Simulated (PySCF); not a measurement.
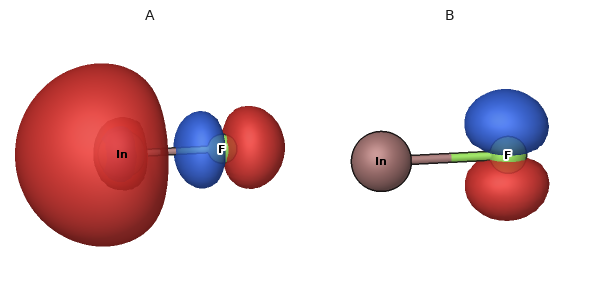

*InF. Two frontier orbitals, each drawn at the value that holds 80 % of its norm (red and blue are the two phases), in no order; of a degenerate pair one member is drawn.*

Method: PBE0/x2c-TZVPPall, spin-free X2C-1e, Gaussian nucleus, at a bond length of 2.003 Å (PySCF).

### Label each orbital by symmetry, say whether it is occupied, and order them by energy.

Orbital B: π, occupied, −9.43 eV; mainly on F (95 %).
Orbital A: σ, occupied, −7.51 eV; mainly on In (75 %).
